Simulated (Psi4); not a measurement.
# Excited-state calculation, with input and output: B2O2 (part 1 of 3)

System: B2O2 (diboron dioxide), SMILES O=BB=O.
Method: EOM-CC2/def2-SVP, RHF (Psi4 1.11).

The geometry comes from this level: GFN2-xTB.

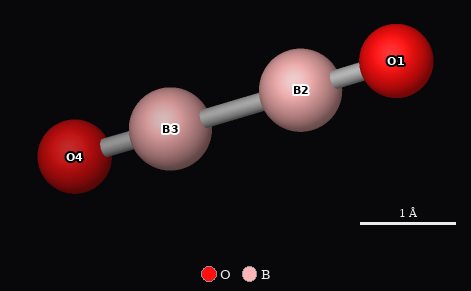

Figure 1. The structure (ball-and-stick view, seen at a tilt; atoms are numbered from 1 in the order of the input). Bond lengths as drawn: B–B 1.62 Å and B–O 1.19 Å.

### Input (b2o2.in)
```
memory 1600 MB

molecule molecule1 {
  O     -0.733460     0.451810     1.802120
  B     -0.300580     0.189000     0.727450
  B      0.295060    -0.182970    -0.731290
  O      0.738970    -0.457840    -1.798280
  units angstrom
  symmetry c1
}

set basis def2-SVP
set scf_type df
set roots_per_irrep [2]

e_tot = properties('eom-cc2', properties=['oscillator_strength'])
print_variables()
```

Hardware: 1 thread of Intel Xeon (Sapphire Rapids), 16 GiB of memory available, shared host.

Launch command:
```bash
psi4 -n 1 b2o2.in b2o2.out
```

### The program's output
```
Psi4 1.11 release

   => Loading Basis Set <=

    Name: DEF2-SVP
    Role: ORBITAL
    Keyword: BASIS

         ---------------------------------------------------------
                                   SCF
                              RHF Reference
                        1 Threads,   1525 MiB Core
         ---------------------------------------------------------

  ==> Geometry <==

    Molecular point group: c1
    Full point group: C1

    Geometry (in Angstrom), charge = 0, multiplicity = 1:

       Center              X                  Y                   Z               Mass
    ------------   -----------------  -----------------  -----------------  -----------------
         O           -0.733966598857     0.452366639367     1.801765523189    15.994914619570
         B           -0.301086598857     0.189556639367     0.727095523189    11.009305360000
         B            0.294553401143    -0.182413360633    -0.731644476811    11.009305360000
         O            0.738463401143    -0.457283360633    -1.798634476811    15.994914619570

  Running in c1 symmetry.

  Rotational constants: A =  14995.13963  B =      0.11867  C =      0.11867 [cm^-1]
  Rotational constants: A = 449542976.69950  B =   3557.63815  C =   3557.61229 [MHz]
  Nuclear repulsion =   67.367912062511181

  Charge       = 0
  Multiplicity = 1
  Electrons    = 26
  Nalpha       = 13
  Nbeta        = 13

  ==> Algorithm <==

  SCF Algorithm Type is DF.
  DIIS enabled.
  MOM disabled.
  Fractional occupation disabled.
  Guess Type is SAD.
  Energy threshold   = 1.00e-10
  Density threshold  = 1.00e-10
  Integral threshold = 1.00e-12

  ==> Primary Basis <==

  Basis Set: DEF2-SVP
    Blend: DEF2-SVP
    Number of shells: 24
    Number of basis functions: 56
    Number of Cartesian functions: 60
    Spherical Harmonics?: true
    Max angular momentum: 2

   => Loading Basis Set <=

    Name: (DEF2-SVP AUX)
    Role: JKFIT
    Keyword: DF_BASIS_SCF

  ==> Integral Setup <==

  DFHelper Memory: AOs need 0.008 GiB; user supplied 1.118 GiB.
  SCF_SUBTYPE=INCORE selected. In-core MEM_DF algorithm will be used.
  Using in-core AOs.

  ==> MemDFJK: Density-Fitted J/K Matrices <==

    J tasked:                   Yes
    K tasked:                   Yes
    wK tasked:                   No
    Memory [MiB]:              1144
    Algorithm:                 Core
    Schwarz Cutoff:           1E-12
    Mask sparsity (%):       3.7628
    Fitting Condition:        1E-10

   => Auxiliary Basis Set <=

  Basis Set: (DEF2-SVP AUX)
    Blend: DEF2-UNIVERSAL-JKFIT
    Number of shells: 100
    Number of basis functions: 304
    Number of Cartesian functions: 364
    Spherical Harmonics?: true
    Max angular momentum: 4

  Minimum eigenvalue in the overlap matrix is 1.5375591882E-03.
  Reciprocal condition number of the overlap matrix is 3.9227622559E-04.
    Using symmetric orthogonalization.

  ==> Pre-Iterations <==

  SCF Guess: Superposition of Atomic Densities via on-the-fly atomic UHF (no occupation information).

   -------------------------
    Irrep   Nso     Nmo
   -------------------------
     A         56      56
   -------------------------
    Total      56      56
   -------------------------

  ==> Iterations <==

                           Total Energy        Delta E     RMS |[F,P]|

   @DF-RHF iter SAD:  -197.46260465866561   -1.97463e+02   0.00000e+00
   @DF-RHF iter   1:  -198.84564169101088   -1.38304e+00   1.18366e-02 ADIIS/DIIS
   @DF-RHF iter   2:  -198.85936599466919   -1.37243e-02   1.18500e-02 ADIIS/DIIS
   @DF-RHF iter   3:  -199.02745900736704   -1.68093e-01   3.66575e-04 ADIIS/DIIS
   @DF-RHF iter   4:  -199.02783220349801   -3.73196e-04   1.10183e-04 ADIIS/DIIS
   @DF-RHF iter   5:  -199.02785783278648   -2.56293e-05   2.35319e-05 DIIS
   @DF-RHF iter   6:  -199.02785934775426   -1.51497e-06   5.23562e-06 DIIS
   @DF-RHF iter   7:  -199.02785942328038   -7.55261e-08   1.40392e-06 DIIS
   @DF-RHF iter   8:  -199.02785942807947   -4.79909e-09   6.44908e-07 DIIS
   @DF-RHF iter   9:  -199.02785942869258   -6.13113e-10   9.73323e-08 DIIS
   @DF-RHF iter  10:  -199.02785942871981   -2.72280e-11   6.09176e-09 DIIS
   @DF-RHF iter  11:  -199.02785942871975    5.68434e-14   7.62820e-10 DIIS
   @DF-RHF iter  12:  -199.02785942871978   -2.84217e-14   1.44884e-10 DIIS
   @DF-RHF iter  13:  -199.02785942871969    8.52651e-14   5.28999e-11 DIIS
  Energy and wave function converged.

  ==> Post-Iterations <==

    Orbital Energies [Eh]
    ---------------------

    Doubly Occupied:

       1A    -20.592781     2A    -20.592728     3A     -7.686144
       4A     -7.685324     5A     -1.347793     6A     -1.346997
       7A     -0.721133     8A     -0.662836     9A     -0.645898
      10A     -0.566282    11A     -0.566281    12A     -0.543430
      13A     -0.543429

    Virtual:

      14A      0.046705    15A      0.046709    16A      0.179815
      17A      0.183814    18A      0.290873    19A      0.290902
      20A      0.415970    21A      0.415975    22A      0.419024
      23A      0.438758    24A      0.503425    25A      0.503443
      26A      0.557104    27A      0.888386    28A      1.100967
      29A      1.100967    30A      1.137440    31A      1.151495
      32A      1.213258    33A      1.213311    34A      1.289308
      35A      1.289374    36A      1.314524    37A      1.314524
      38A      1.353865    39A      1.379758    40A      1.379821
      41A      1.594977    42A      1.722924    43A      1.843575
      44A      1.843647    45A      2.332756    46A      2.940361
      47A      3.000665    48A      3.000665    49A      3.019999
      50A      3.019999    51A      3.376508    52A      3.376543
      53A      3.681282    54A      3.681297    55A      3.930713
      56A      4.004374

    Final Occupation by Irrep:
              A
    DOCC [    13 ]
    NA   [    13 ]
    NB   [    13 ]

  @DF-RHF Final Energy:  -199.02785942871969

   => Energetics <=

    Nuclear Repulsion Energy =             67.3679120625111807
    One-Electron Energy =                -405.7894327663252056
    Two-Electron Energy =                 139.3936612750943596
    Total Energy =                       -199.0278594287196938

Computation Completed

Properties will be evaluated at   0.000000,   0.000000,   0.000000 [a0]

Properties computed using the SCF density matrix

 Multipole Moments:

 ------------------------------------------------------------------------------------
     Multipole            Electronic (a.u.)      Nuclear  (a.u.)        Total (a.u.)
 ------------------------------------------------------------------------------------

 L = 1.  Multiply by 2.5417464519 to convert [e a0] to [Debye]
 Dipole X            :         -0.0174625            0.0062520           -0.0112105
 Dipole Y            :          0.0191154           -0.0068359            0.0122796
 Dipole Z            :         -0.0123056            0.0043532           -0.0079524
 Magnitude           :                                                    0.0184311

 ------------------------------------------------------------------------------------

	total time  =          0 seconds =       0.00 minutes
 MINTS: Wrapper to libmints.

   Calculation information:
      Number of threads:                 1
      Number of atoms:                   4
      Number of AO shells:              24
      Number of SO shells:              24
      Number of primitives:             48
      Number of atomic orbitals:        60
      Number of basis functions:        56

      Number of irreps:                  1
      Integral cutoff                 1.00e-12
      Number of functions per irrep: [  56 ]

 OEINTS: Overlap, kinetic, potential, dipole, and quadrupole integrals
         stored in file 35.

      Computing two-electron integrals...done
      Computed 1093587 non-zero two-electron integrals.
        Stored in file 33.

	Wfn Parameters:
	--------------------
	Wavefunction         = EOM_CC2
	Number of irreps     = 1
	Number of MOs        = 56
	Number of active MOs = 56
	AO-Basis             = NONE
	Semicanonical        = false
	Reference            = RHF
	Print Level          = 1

	IRREP	# MOs	# FZDC	# DOCC	# SOCC	# VIRT	# FZVR
	-----	-----	------	------	------	------	------
	 A	   56	    0	    13	    0	    43	    0
	Transforming integrals...
	IWL integrals will be deleted.
	(OO|OO)...
	Presorting SO-basis two-electron integrals.
	Sorting File: SO Ints (nn|nn) nbuckets = 1
	Constructing frozen core operators
	Starting first half-transformation.
	Sorting half-transformed integrals.
	First half integral transformation complete.
	Starting second half-transformation.
	Two-electron integral transformation complete.
	(OO|OV)...
	Starting second half-transformation.
	Two-electron integral transformation complete.
	(OO|VV)...
	Starting second half-transformation.
	Two-electron integral transformation complete.
	(OV|OO)...
	Starting first half-transformation.
	Sorting half-transformed integrals.
	First half integral transformation complete.
	Starting second half-transformation.
	Two-electron integral transformation complete.
	(OV|OV)...
	Starting second half-transformation.
	Two-electron integral transformation complete.
	(OV|VV)...
	Starting second half-transformation.
	Two-electron integral transformation complete.
	(VV|OO)...
	Starting first half-transformation.
	Sorting half-transformed integrals.
	First half integral transformation complete.
	Starting second half-transformation.
	Two-electron integral transformation complete.
	(VV|OV)...
	Starting second half-transformation.
	Two-electron integral transformation complete.
	(VV|VV)...
	Starting second half-transformation.
	Two-electron integral transformation complete.
	Frozen core energy     =      0.00000000000000

	Size of irrep 0 of <ab|cd> integrals:      3.419 (MW) /     27.350 (MB)
	Total:                                     3.419 (MW) /     27.350 (MB)

	Size of irrep 0 of <ia|bc> integrals:      1.034 (MW) /      8.269 (MB)
	Total:                                     1.034 (MW) /      8.269 (MB)

	Size of irrep 0 of tijab amplitudes:       0.312 (MW) /      2.500 (MB)
	Total:                                     0.312 (MW) /      2.500 (MB)

	Nuclear Rep. energy          =     67.36791206251118
	SCF energy                   =   -199.02785942871969
	One-electron energy          =   -405.78943276258559
	Two-electron energy          =    139.39347894418179
	Reference energy             =   -199.02804175589259

	total time  =          1 seconds =       0.02 minutes
            **************************
            *                        *
            *        CCENERGY        *
            *                        *
            **************************

    Nuclear Rep. energy (wfn)     =   67.367912062511181
    SCF energy          (wfn)     = -199.027859428719694
    Reference energy    (file100) = -199.028041755892588

    Input parameters:
    -----------------
    Wave function   =     EOM_CC2
    Reference wfn   =     RHF
    Brueckner       =     No
    Memory (Mbytes) =     1600.0
    Maxiter         =     50
    R_Convergence   =     1.0e-07
    E_Convergence   =     1.0e-08
    Restart         =     Yes
    DIIS            =     Yes
    AO Basis        =     NONE
    ABCD            =     NEW
    Cache Level     =     2
    Cache Type      =     LOW
    Print Level     =     1
    Num. of threads =     1
    # Amps to Print =     10
    Print MP2 Amps? =     No
    Analyze T2 Amps =     No
    Print Pair Ener =     No
    Local CC        =     No
    SCS-MP2         =     False
    SCSN-MP2        =     False
    SCS-CCSD        =     False

MP2 correlation energy -0.5296910181091175
                Solving CC Amplitude Equations
                ------------------------------
  Iter             Energy              RMS        T1Diag      D1Diag    New D1Diag    D2Diag
  ----     ---------------------    ---------   ----------  ----------  ----------   --------
     0        -0.529691018109117    0.000e+00    0.000000    0.000000    0.000000    0.145624
     1        -0.528110090467739    8.684e-02    0.017031    0.052846    0.052846    0.145624
     2        -0.540176507568588    3.127e-02    0.018131    0.056105    0.056105    0.157474
     3        -0.545374739825388    2.051e-02    0.023840    0.075554    0.075554    0.163697
     4        -0.545151133883265    2.873e-03    0.024122    0.076724    0.076724    0.164334
     5        -0.545103992046420    1.493e-03    0.024262    0.077618    0.077618    0.164523
     6        -0.545136503994429    3.306e-04    0.024318    0.077876    0.077876    0.164627
     7        -0.545140062043072    1.058e-04    0.024325    0.077935    0.077935    0.164644
     8        -0.545138120540059    2.066e-05    0.024322    0.077927    0.077927    0.164643
     9        -0.545138264394038    6.105e-06    0.024322    0.077928    0.077928    0.164643
    10        -0.545138082042490    2.079e-06    0.024322    0.077928    0.077928    0.164643
    11        -0.545138104787918    7.468e-07    0.024322    0.077928    0.077928    0.164643
    12        -0.545138107774647    2.509e-07    0.024322    0.077928    0.077928    0.164643
    13        -0.545138103319957    6.836e-08    0.024322    0.077928    0.077928    0.164643

    Iterations converged.

    Largest TIA Amplitudes:
              9   0         0.0671222226
             10   1        -0.0671210070
             10   0        -0.0281521912
              9   1        -0.0281521206
             11   4         0.0193925364
             12   5        -0.0193845903
             11  10        -0.0181494808
             12  11         0.0181436476
              7   9        -0.0180269750
             10   7        -0.0173765045

    Largest TIjAb Amplitudes:
      9   9   0   0        -0.0458581913
     10  10   1   1        -0.0458576652
      9  10   0   1         0.0357523734
     10   9   1   0         0.0357523734
     11  11   0   0        -0.0343635116
     12  12   1   1        -0.0343632660
      9  11   0   4        -0.0312285862
     11   9   4   0        -0.0312285862
     10  12   1   5        -0.0312201575
     12  10   5   1        -0.0312201575

    SCF energy       (wfn)                    = -199.027859428719694
    Reference energy (file100)                = -199.028041755892588
```

Time and hardware: the Psi4 run behind this (4 atoms in its input) took 19 s on one thread of Intel Xeon Platinum 8488C (Sapphire Rapids). The machine was shared with other jobs.
